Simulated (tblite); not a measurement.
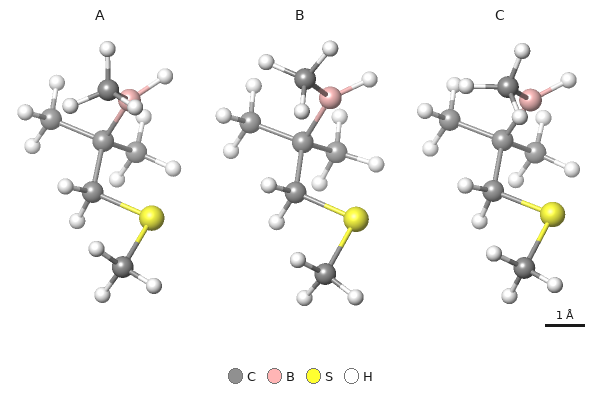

3 geometries from one relaxation of C6H15BS, in shuffled order. Style: ball-and-stick. Shown from a free direction.

The calculation used GFN2-xTB geometry optimisation, gas phase (tblite 0.8.0). 

Question: Order the frames from highest to lowest energy.

Answer: B, C, A. They are steps 0, 79, 132, at +6.13 kcal/mol, +0.51 kcal/mol relative to the last. An H atom moves most after the best rigid fit: 1.24 Å. Largest moves by element: H 1.24 Å, C 0.31 Å, S 0.14 Å, B 0.06 Å. Among the contacts that change: B–C 1.634 → 1.601 Å, C–H 1.117 → 1.089 Å, B–C 1.595 → 1.568 Å, C–C 1.528 → 1.541 Å. Bond angles that change, for instance: B–C–H 110.2° → 115.7°, B–C–C 108.5° → 112.7°, H–C–H 109.3° → 105.5°. Groups turn about B–C by about 45°. Over 132 geometry steps the energy falls by 6.13 kcal/mol. The run took 1.8 s on 1 thread of Arm Neoverse N1, with other jobs on the host.
